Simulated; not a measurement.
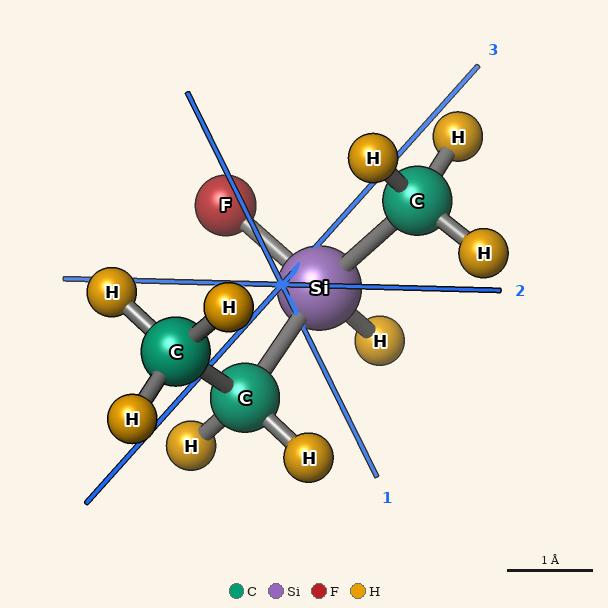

The three principal axes of inertia are drawn and numbered. Atoms fade into the background with distance from the viewer. The geometry was computed by an optimisation with PBE0-D4/def2-TZVP. Masses are those of the most abundant isotopes; constants are for the rigid equilibrium geometry.

> Which line is the a axis (least moment of inertia), which b and which c?

a is line 3, b is line 2, c is line 1; the moments are 106, 179, 218 u Å².

> Classify the rotor and give the rotational constants (GHz).

An asymmetric top (C1): A = 4.75, B = 2.83, C = 2.32 GHz. Ray's parameter κ is −0.58, nearer the prolate limit.

Cost: the PBE0-D4/def2-TZVP relaxation behind this (14 atoms in its input) took 8 s on 4 threads of AMD EPYC 9R45. The host was shared, and the program was a development build.
